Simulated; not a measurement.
**armchair germanene nanoribbon (N = 3, Cl edges): bands by functional and under strain**

Wanted: the relaxed geometry and the bands of the armchair germanene nanoribbon (N = 3, Cl edges).

Program: an electronic-structure code. Level of theory: DFT PBE, plane waves, PAW; relaxation of a wire's period, in the first sound run; inputs show where later runs differ. Results are calculated unless marked as measured.

## Step 1: The starting structure

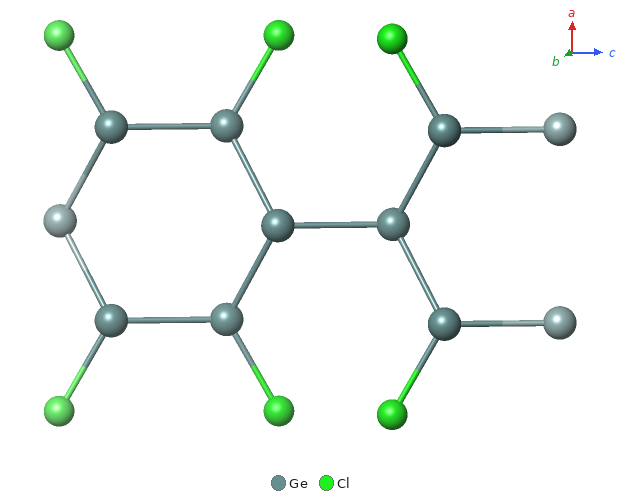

The starting structure, seen from the side, with the c axis across the page (germanium teal, chlorine green). Some periodic images of atoms are drawn too.

The cell holds 10 atoms: 6 Ge and 4 Cl. Its edges and angles: a = 14.933 Å, b = 7.670 Å, c = 7.080 Å, α = 90.0°, β = 90.0°, γ = 90.0°. Vacuum lies along a and b. The structure's axis is c.

## Step 2: Relaxing the period

Band widths follow the bond lengths, so the wire is relaxed first. The atoms and the third cell vector are free; the box across stays fixed as vacuum. A Fermi-Dirac smearing is set since the result may be a metal. The pressure printed is a third of the stress's trace over the whole box, vacuum included; only the stress along the axis is relaxed.

input.yaml

```yaml
crystal:
  lattice:
    - [14.933, 0.0, 0.0]
    - [0.0, 7.67, 0.0]
    - [0.0, 0.0, 7.08]
  atoms:
    - { symbol: Ge, position: [0.363127061, 0.543676662, 0.0] }
    - { symbol: Ge, position: [0.636859057, 0.543676662, 0.0] }
    - { symbol: Ge, position: [0.363127061, 0.456323338, 0.333333333] }
    - { symbol: Ge, position: [0.636859057, 0.456323338, 0.333333333] }
    - { symbol: Cl, position: [0.234380232, 0.456323338, 0.490112994] }
    - { symbol: Cl, position: [0.765605886, 0.456323338, 0.490112994] }
    - { symbol: Ge, position: [0.499993059, 0.543676662, 0.5] }
    - { symbol: Ge, position: [0.499993059, 0.456323338, 0.833333333] }
    - { symbol: Cl, position: [0.234380232, 0.543676662, 0.843220339] }
    - { symbol: Cl, position: [0.765605886, 0.543676662, 0.843220339] }
kpoints:
  mp_grid: { grid: [1, 1, 12] }
scf:
  occupations: { method: fermi_dirac, width: 0.05 }
hamiltonian:
  xc: pbe
relax:
  cell: { fix: [a, b, alpha, beta, gamma] }
  max_steps: 60
```

Command:

```
$ dft run input.yaml --threads 8 --pin off --max-ram 16384MiB --backend cpu --events-out ev --progress --plain --runs-dir out
```

Numbers of over 12 decimals in the logs are rounded to 6 here.

The log of the run:

```text
Engine: dft, x86_64-unknown-linux-gnu
Pseudopotentials: kind: paw
Pseudopotential: Ge, paw, valence charge 14, recommended cutoff 420 eV (normal), Ge.paw
Pseudopotential: Cl, paw, valence charge 7, recommended cutoff 420 eV (normal), Cl.paw
Functional definition: PBE
  parameter kappa = 0.804
  parameter beta = 0.066725
  exchange = pbe_x(kappa = kappa, mu = beta*pi^2/3)
  correlation = pbe_c(beta = beta)
Crystal: 10 atoms, lattice volume = 810.916 Å³
Basis set: ecut = 420 eV, 15883 PW (Γ), exchange–correlation on 200×108×96 points (8 copies of the dense FFT grid, shifted against one another)
Bands: 68, of which v1, the nominal top of the filled ones, is band 56 counted from 1 (55 counted from 0)
Symmetry: 4 space group operations
Space group: P2/m (ITA 10), of the structure as read, at distance tolerance 9.3e-5 Å
k-points: 7 of 12
Non-local potential: Ge, projectors of the file, l = 0: 2, l = 1: 2, l = 2: 3, l = 3: 1
Non-local potential: Cl, projectors of the file, l = 0: 2, l = 1: 2, l = 2: 2
PAW form: soft (Blöchl's): semilocal exchange-correlation on the pseudo side does not see the compensation charge
PAW one-centre angular grid: Ge, 590 points (default); XC on 64 Gauss nodes
PAW one-centre angular grid: Cl, 110 points (default); XC on 64 Gauss nodes
Initial density: superposition of atomic densities (neutral atoms: chi_scale 0, normalization atom), corrected by the library's trained network
Initial wavefunctions: pseudopotential atomic-orbital guess
Functional: x = pbe(κ = 0.804, μ = 0.219515), c = pbe(β = 0.066725)
SCF iter   1: F=—  HF=-30087.118697 eV  |F-HF|=—  |Δ(HF+E_count)|=         —  Δρ=2.84e-3  dr2=8.26e-2  ethr=1.77e-3  ⟨swp⟩=7.0  Hψ=1910  notcnv=0  defer=8
preconditioner: auto → Resta (q_TF=auto, 1.962 Å⁻¹)  ε∞=2.4  [insulator: Δε(μ)=0.590 eV  Ē_g=7.196 eV  σ=0.050 eV  W_gap=0.99  n_scr=104 (ndim 8)  ℏωp=8.6 eV  f_vac=0.622  D(μ)=0.05/eV (n_scr^D=0)  ε∞_Penn≈2.4  vacuum switching on, ρ_ref=3.8e-3 e/Å³]
SCF iter   2: F=—  HF=-30087.100576 eV  |F-HF|=—  |Δ(HF+E_count)|=   1.81e-2  Δρ=1.27e-3  dr2=1.54e-2  ethr=7.38e-5  ⟨swp⟩=2.3  Hψ=805  notcnv=0  defer=34
SCF iter   3: F=—  HF=-30087.102023 eV  |F-HF|=—  |Δ(HF+E_count)|=   1.45e-3  Δρ=3.96e-4  dr2=1.52e-3  ethr=1.38e-5  ⟨swp⟩=2.0  Hψ=884  notcnv=0  defer=34
SCF iter   4: F=—  HF=-30087.101664 eV  |F-HF|=—  |Δ(HF+E_count)|=   3.60e-4  Δρ=1.48e-4  dr2=2.45e-4  ethr=1.36e-6  ⟨swp⟩=2.0  Hψ=834  notcnv=0  defer=34
SCF iter   5: F=—  HF=-30087.101835 eV  |F-HF|=—  |Δ(HF+E_count)|=   1.72e-4  Δρ=6.69e-5  dr2=1.16e-4  ethr=2.19e-7  ⟨swp⟩=3.0  Hψ=874  notcnv=0  defer=34
SCF iter   6: F=—  HF=-30087.101824 eV  |F-HF|=—  |Δ(HF+E_count)|=   1.10e-5  Δρ=2.54e-5  dr2=4.97e-6  ethr=1.03e-7  ⟨swp⟩=2.0  Hψ=548  notcnv=0  defer=34
SCF iter   7: F=—  HF=-30087.101564 eV  |F-HF|=—  |Δ(HF+E_count)|=   2.60e-4  Δρ=1.06e-5  dr2=1.95e-6  ethr=4.44e-9  ⟨swp⟩=2.0  Hψ=838  notcnv=0  defer=34
SCF iter   8: F=-30087.101564 eV  HF=-30087.101564 eV  |F-HF|=2.49e-8  |Δ(HF+E_count)|=   4.44e-7  Δρ=3.46e-6  dr2=9.32e-8  ethr=8.93e-11  ⟨swp⟩=3.0  Hψ=1933  notcnv=0
SCF 1 converged in 8 iterations: F = -30087.101564 eV  dr2 = 9.32e-8
  greatest PAW one-centre occupation: 0.998 electrons in one spin orbital (limit 2), on the Ge atom at site 2 (counted from 0), in its partial waves of l = 2
relax step   1: F+E_penalty+E_count = -30087.10156384 eV  Δ(F+E_penalty+E_count) = +0.000e0 eV  max|allowed force component| = 2.330e0 eV/Å  Δτ_max = 0.0000 Å  P = +0.379 GPa  Ω = 810.916 Å³  fix = [a, b, alpha, beta, gamma]  reactions: a -1.400, b +0.652 GPa; alpha -0.681 GPa/rad  (8 SCF iters, dr2 threshold 1.00e-7 eV, accepted)
Crystal: 10 atoms, lattice volume = 819.349 Å³
Basis set: ecut = 420 eV, 16011 PW (Γ), exchange–correlation on 200×108×96 points (8 copies of the dense FFT grid, shifted against one another)
Initial density: handed on by an earlier stage of this run
Initial wavefunctions: those handed on with the density
iter 1 solved again at ethr=2.19e-4 eV; its pass at ethr=3.10e-3 eV (dr2=2.46e-1 eV) is discarded
SCF iter   1: F=—  HF=-30088.750532 eV  |F-HF|=—  |Δ(HF+E_count)|=         —  Δρ=7.02e-3  dr2=2.52e-1  ethr=2.19e-4  ⟨swp⟩=2.4  Hψ=2546  notcnv=0
preconditioner: auto → Resta (q_TF=auto, 1.958 Å⁻¹)  ε∞=2.4  [insulator: Δε(μ)=0.702 eV  Ē_g=7.243 eV  σ=0.050 eV  W_gap=1.00  n_scr=108 (ndim 8)  ℏωp=8.6 eV  f_vac=0.618  D(μ)=0.01/eV (n_scr^D=0)  ε∞_Penn≈2.4  vacuum switching on, ρ_ref=3.8e-3 e/Å³]
SCF iter   2: F=—  HF=-30088.711232 eV  |F-HF|=—  |Δ(HF+E_count)|=   3.93e-2  Δρ=3.50e-3  dr2=5.76e-2  ethr=2.19e-4  ⟨swp⟩=2.0  Hψ=669  notcnv=0
SCF iter   3: F=—  HF=-30088.708966 eV  |F-HF|=—  |Δ(HF+E_count)|=   2.27e-3  Δρ=6.19e-4  dr2=5.22e-3  ethr=5.14e-5  ⟨swp⟩=2.0  Hψ=680  notcnv=0
SCF iter   4: F=—  HF=-30088.709742 eV  |F-HF|=—  |Δ(HF+E_count)|=   7.76e-4  Δρ=1.96e-4  dr2=6.84e-4  ethr=4.66e-6  ⟨swp⟩=2.0  Hψ=609  notcnv=0
SCF iter   5: F=—  HF=-30088.709553 eV  |F-HF|=—  |Δ(HF+E_count)|=   1.89e-4  Δρ=7.38e-5  dr2=4.53e-5  ethr=6.11e-7  ⟨swp⟩=2.0  Hψ=728  notcnv=0
SCF iter   6: F=—  HF=-30088.709585 eV  |F-HF|=—  |Δ(HF+E_count)|=   3.22e-5  Δρ=2.50e-5  dr2=7.35e-6  ethr=4.04e-8  ⟨swp⟩=2.0  Hψ=728  notcnv=0
SCF iter   7: F=—  HF=-30088.709586 eV  |F-HF|=—  |Δ(HF+E_count)|=   7.89e-7  Δρ=8.99e-6  dr2=1.67e-6  ethr=6.56e-9  ⟨swp⟩=2.0  Hψ=728  notcnv=0
SCF iter   8: F=-30088.709586 eV  HF=-30088.709586 eV  |F-HF|=7.74e-8  |Δ(HF+E_count)|=   1.71e-7  Δρ=3.67e-6  dr2=2.00e-7  ethr=8.93e-10  ⟨swp⟩=4.0  Hψ=1423  notcnv=0
SCF 2 converged in 8 iterations: F = -30088.709586 eV  dr2 = 2.00e-7
  greatest PAW one-centre occupation: 0.998 electrons in one spin orbital (limit 2), on the Ge atom at site 3 (counted from 0), in its partial waves of l = 2
relax step   2: F+E_penalty+E_count = -30088.70958600 eV  Δ(F+E_penalty+E_count) = -1.608e0 eV  max|allowed force component| = 6.852e-1 eV/Å  Δτ_max = 0.1940 Å  P = +0.034 GPa  Ω = 819.349 Å³  energy of the carried Pulay correction = -2.750e-4 eV  fix = [a, b, alpha, beta, gamma]  reactions: a -0.791, b +0.299 GPa; alpha -0.161 GPa/rad  (8 SCF iters, dr2 threshold 1.00e-6 eV, accepted)
Crystal: 10 atoms, lattice volume = 827.065 Å³
Basis set: ecut = 420 eV, 16157 PW (Γ), exchange–correlation on 200×108×96 points (8 copies of the dense FFT grid, shifted against one another)
iter 1 solved again at ethr=1.17e-4 eV; its pass at ethr=3.10e-3 eV (dr2=1.31e-1 eV) is discarded
SCF iter   1: F=—  HF=-30088.952755 eV  |F-HF|=—  |Δ(HF+E_count)|=         —  Δρ=5.01e-3  dr2=1.34e-1  ethr=1.17e-4  ⟨swp⟩=2.7  Hψ=2264  notcnv=0
[...]
relax step   7: F+E_penalty+E_count = -30089.06035928 eV  Δ(F+E_penalty+E_count) = -1.576e-3 eV  max|allowed force component| = 2.152e-2 eV/Å  Δτ_max = 0.0184 Å  P = +0.071 GPa  Ω = 843.084 Å³  energy of the carried Pulay correction = -1.034e-3 eV  fix = [a, b, alpha, beta, gamma]  reactions: a +0.006, b +0.195 GPa; alpha -0.007 GPa/rad  (6 SCF iters, dr2 threshold 1.20e-7 eV, accepted)
relax step   8: F+E_penalty+E_count = -30089.06166018 eV  Δ(F+E_penalty+E_count) = -1.301e-3 eV  max|allowed force component| = 2.208e-2 eV/Å  Δτ_max = 0.0413 Å  P = +0.058 GPa  Ω = 845.528 Å³  energy of the carried Pulay correction = -1.111e-3 eV  fix = [a, b, alpha, beta, gamma]  reactions: a -0.002, b +0.188 GPa; alpha +0.001 GPa/rad  (7 SCF iters, dr2 threshold 2.89e-8 eV, accepted)
relax step   9: F+E_penalty+E_count = -30089.05537983 eV  Δ(F+E_penalty+E_count) = +6.280e-3 eV  max|allowed force component| = 1.003e-1 eV/Å  Δτ_max = 0.0697 Å  P = +0.076 GPa  Ω = 843.300 Å³  energy of the carried Pulay correction = -1.041e-3 eV  fix = [a, b, alpha, beta, gamma]  (8 SCF iters, dr2 threshold 3.05e-8 eV, rejected (line search))
relax step  10: F+E_penalty+E_count = -30089.06250424 eV  Δ(F+E_penalty+E_count) = -8.441e-4 eV  max|allowed force component| = 2.694e-3 eV/Å  Δτ_max = 0.0344 Å  P = +0.066 GPa  Ω = 846.407 Å³  energy of the carried Pulay correction = -1.139e-3 eV  fix = [a, b, alpha, beta, gamma]  reactions: a +0.001, b +0.195 GPa; alpha -0.001 GPa/rad  (10 SCF iters, accepted)
relax step  11: F+E_penalty+E_count = -30089.06271082 eV  Δ(F+E_penalty+E_count) = -2.066e-4 eV  max|allowed force component| = 4.739e-3 eV/Å  Δτ_max = 0.0335 Å  P = +0.062 GPa  Ω = 847.696 Å³  energy of the carried Pulay correction = -1.179e-3 eV  fix = [a, b, alpha, beta, gamma]  reactions: a -0.005, b +0.195 GPa; alpha -0.002 GPa/rad  (9 SCF iters, accepted)
Basis set: ecut = 420 eV, 16581 PW (Γ), exchange–correlation on 200×108×100 points (8 copies of the dense FFT grid, shifted against one another)
Initial wavefunctions: pseudopotential atomic-orbital guess (no wavefunctions were taken with the density)
iter 1 solved again at ethr=2.77e-7 eV; its pass at ethr=3.10e-3 eV (dr2=3.11e-4 eV) is discarded
SCF iter   1: F=—  HF=-30088.963234 eV  |F-HF|=—  |Δ(HF+E_count)|=         —  Δρ=6.12e-4  dr2=9.88e-5  ethr=2.77e-7  ⟨swp⟩=3.3  Hψ=3121  notcnv=0
preconditioner: auto → Resta (q_TF=auto, 1.947 Å⁻¹)  ε∞=2.1  [insulator: Δε(μ)=0.551 eV  Ē_g=8.967 eV  σ=0.050 eV  W_gap=0.99  n_scr=116 (ndim 8)  ℏωp=9.2 eV  f_vac=0.625  D(μ)=0.07/eV (n_scr^D=0)  ε∞_Penn≈2.1  vacuum switching on, ρ_ref=5.8e-3 e/Å³]
SCF iter   2: F=—  HF=-30089.029210 eV  |F-HF|=—  |Δ(HF+E_count)|=   6.60e-2  Δρ=3.07e-4  dr2=2.19e-5  ethr=8.82e-8  ⟨swp⟩=3.0  Hψ=872  notcnv=0
SCF iter   3: F=—  HF=-30089.059201 eV  |F-HF|=—  |Δ(HF+E_count)|=   3.00e-2  Δρ=1.05e-4  dr2=5.79e-6  ethr=1.96e-8  ⟨swp⟩=3.0  Hψ=852  notcnv=0
SCF iter   4: F=—  HF=-30089.063866 eV  |F-HF|=—  |Δ(HF+E_count)|=   4.66e-3  Δρ=2.82e-5  dr2=2.63e-6  ethr=5.17e-9  ⟨swp⟩=3.0  Hψ=946  notcnv=0
SCF iter   5: F=—  HF=-30089.064272 eV  |F-HF|=—  |Δ(HF+E_count)|=   4.06e-4  Δρ=3.67e-6  dr2=2.42e-7  ethr=2.35e-9  ⟨swp⟩=2.0  Hψ=613  notcnv=0
SCF iter   6: F=—  HF=-30089.064277 eV  |F-HF|=—  |Δ(HF+E_count)|=   4.93e-6  Δρ=1.36e-6  dr2=4.79e-8  ethr=2.16e-10  ⟨swp⟩=2.0  Hψ=608  notcnv=0
SCF iter   7: F=—  HF=-30089.064277 eV  |F-HF|=—  |Δ(HF+E_count)|=   1.77e-7  Δρ=4.58e-7  dr2=2.69e-9  ethr=4.28e-11  ⟨swp⟩=2.0  Hψ=596  notcnv=0
SCF iter   8: F=—  HF=-30089.064277 eV  |F-HF|=—  |Δ(HF+E_count)|=   1.16e-8  Δρ=2.46e-7  dr2=4.87e-10  ethr=2.40e-12  ⟨swp⟩=2.0  Hψ=730  notcnv=0
SCF iter   9: F=-30089.064277 eV  HF=-30089.064277 eV  |F-HF|=0.00e0  |Δ(HF+E_count)|=  1.09e-10  Δρ=5.79e-8  dr2=3.44e-11  ethr=1.00e-12  ⟨swp⟩=4.1  Hψ=1542  notcnv=0
SCF 12 converged in 9 iterations: F = -30089.064277 eV  dr2 = 3.44e-11
relax step  12: F+E_penalty+E_count = -30089.06427692 eV  Δ(F+E_penalty+E_count) = -1.566e-3 eV  max|allowed force component| = 4.901e-3 eV/Å  Δτ_max = 0.0000 Å  P = +0.064 GPa  Ω = 847.696 Å³  fix = [a, b, alpha, beta, gamma]  reactions: a -0.004, b +0.196 GPa; alpha -0.002 GPa/rad  stress off target by 1.21e-3 GPa on what of the cell is left free  SCF on the basis re-selected at this cell (its energy is not comparable with the rows above)  (9 SCF iters)
basis re-selected at this cell: Δ(F+E_penalty+E_count) = -1.566e-3 eV, ΔP = +0.002 GPa vs the last step (what re-selecting the basis moved, of the pressure what is left beyond the Pulay correction that the steps carried, after the strain that the cell walked since its last selection, with what the two solves' SCF thresholds leave and, on support functions, any second-order correction that the steps lacked; it is no measure of the basis error at this ecutwfc). The dense FFT grid was sized anew with the basis: this SCF ran on 100×54×50 points, the steps before it on 100×54×48, so part of this shift can come from that change (see relax.cell in the input reference). [rest of the remark cut]
SCF converged after 9 iterations
Free energy (F): -30089.064277 eV
Harris-Foulkes:  -30089.064277 eV  (|F-HF|=0.00e0)
Internal energy: -30089.063092 eV  (E = F + TS)
E sigma→0 (E₀):  -30089.063684 eV
Entropy (-TS):   -0.001185 eV (-0.119 meV/atom)
Fermi energy:    -2.221719 eV
--- Per-component energies (eV) ---
  E_band       = -2017.791755
  E_kinetic    = 1298.895847
  E_local      = -36733.377085  (includes V_loc(G=0)·N_el)
  E_nonlocal   = 2615.135535
  E_hartree    = 16754.124364
  E_xc         = -873.473157
  E_vxc        = -863.328569  (∫ρ·V_xc dr)
  E_paw        = -14744.515010  (= ΣΔE_a)
  E_vpaw       = -1843.367500  (= ΣTr[D̂ρ^β])
  E_aug_tail   = 0.002219  (compensation charges beyond the density's cutoff)
  E_ewald      = 1594.144194
  E_smearing   = -0.001185  (= −TS)
  E_closure    = 0.000000  (closes the sum)
  Σ components = -30089.064277   (vs F -30089.064277, Δ=0.00e0)
--- Forces (eV/Å), atoms counted from 1 ---
  atom   1  Ge    -0.00467112    -0.00099340     0.00166563
  atom   2  Ge     0.00467112    -0.00099340     0.00166563
  atom   3  Ge    -0.00467112     0.00099340    -0.00166563
  atom   4  Ge     0.00467112     0.00099340    -0.00166563
  atom   5  Cl     0.00490091     0.00017919    -0.00071032
  atom   6  Cl    -0.00490091     0.00017919    -0.00071032
  atom   7  Ge    -0.00000000     0.00423775    -0.00003835
  atom   8  Ge     0.00000000    -0.00423775     0.00003835
  atom   9  Cl     0.00490091    -0.00017919     0.00071032
  atom  10  Cl    -0.00490091    -0.00017919     0.00071032
  max |Σ_I F_I| component: 1.08e-19 eV/Å
--- Stress (GPa, compression-positive) ---
       -0.004299      -0.000000      -0.000000
       -0.000000       0.195946       0.002406
       -0.000000       0.002406       0.001206
  P = ⅓ Tr σ = 0.0643 GPa (0.643 kbar)
--- Relaxed structure (11 steps of the walk, 9 accepted, 1 SCFs on fresh bases) ---
  F+E_penalty+E_count = -30089.06427692 eV   max|allowed force component| = 4.901e-3 eV/Å   (the final SCF, on the basis selected at the relaxed cell)
  cell:  # Å, volume = 847.6956 Å³
    - [14.933, 0, 0]
    - [0, 7.67, 0]
    - [0, 0, 7.401121]
  atoms:
    - { symbol: Ge, position: [0.378293, 0.567873, 0.015185] }
    - { symbol: Ge, position: [0.621693, 0.567873, 0.015185] }
    - { symbol: Ge, position: [0.378293, 0.432127, 0.318148] }
    - { symbol: Ge, position: [0.621693, 0.432127, 0.318148] }
    - { symbol: Cl, position: [0.243920, 0.454361, 0.430676] }
    - { symbol: Cl, position: [0.756066, 0.454361, 0.430676] }
    - { symbol: Ge, position: [0.499993, 0.553069, 0.506769] }
    - { symbol: Ge, position: [0.499993, 0.446931, 0.826564] }
    - { symbol: Cl, position: [0.243920, 0.545639, 0.902657] }
    - { symbol: Cl, position: [0.756066, 0.545639, 0.902657] }
```

It took 15 s on 8 threads of AMD EPYC 9R45, shared host; peak memory 2.3 GiB.

Relaxation path:

```csv
step,energy less that of the first step (eV),largest force component (eV/Å),pressure (GPa),volume (Å³)
1,0.0000,2.3295,0.38,810.92
2,-1.6080,0.6852,0.03,819.35
3,-1.8332,0.3573,0.18,827.06
4,-1.9314,0.2015,-0.08,847.69
5,-1.7024,0.4951,0.41,824.70
6,-1.9572,0.0438,0.04,841.87
7,-1.9588,0.0215,0.07,843.08
8,-1.9601,0.0221,0.06,845.53
9,-1.9538,0.1003,0.08,843.30
10,-1.9609,0.0027,0.07,846.41
11,-1.9611,0.0047,0.06,847.70
12*,-1.9627,0.0049,0.06,847.70
```

Relaxation steps marked * repeat the geometry before them on a plane-wave basis chosen anew for their cell, so energy and pressure can jump there. Relaxation steps 5, 9 were tried and not accepted.

Forces are held to the 4 operations that the run works with; a distortion that breaks them can't arise in this run.

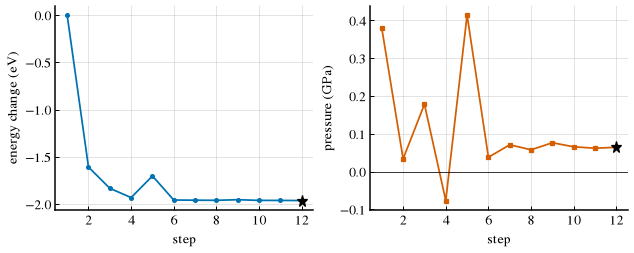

Energy and pressure along the relaxation. Stars mark steps on a basis chosen anew.

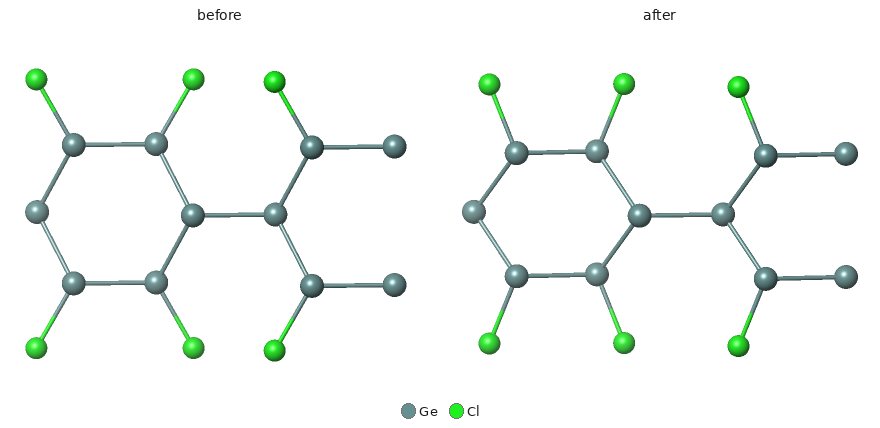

The structure before and after the relaxation, drawn at the same scale.

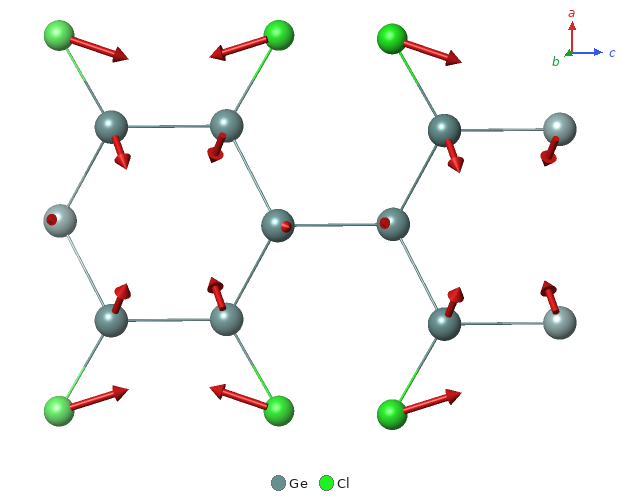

Displacements in the relaxation, exaggerated, measured against the changing cell; the longest in the cell stands for 0.46 Å. Some periodic images of atoms are drawn too.

```csv
cell as run,before,after,change
c (Å),7.080,7.401,+4.5 %
```

The atoms that moved most (Å, along periodic axes as changes of fractional coordinates times the final cell, across vacuum about the mean position):

```csv
atom,dx,dy,dz,length
Cl6,-0.142,-0.015,-0.440,0.463
Cl5,0.142,-0.015,-0.440,0.463
Cl10,-0.142,0.015,0.440,0.463
Cl9,0.142,0.015,0.440,0.463
Ge3,0.226,-0.186,-0.112,0.314
Ge4,-0.226,-0.186,-0.112,0.314
Ge2,-0.226,0.186,0.112,0.314
Ge1,0.226,0.186,0.112,0.314
```

This step gave:

```yaml
energy_at_zero_smearing: -30089.0637 eV
cell_length_along_the_wire: 7.401 Å
```

The cell's length comes to 7.401 Å with spin left out.

(Part 1 of 3 ends here.)

[Logs are printed without paths, hosts, clocks, repeated set-up lines and the standing remarks that a program may print on its own settings, such as how far it seeks lower states.]

[Hosts, paths, dates, database ids (printed as entryN), source tags and the programs' standing remarks are cut or masked in the printed files.]
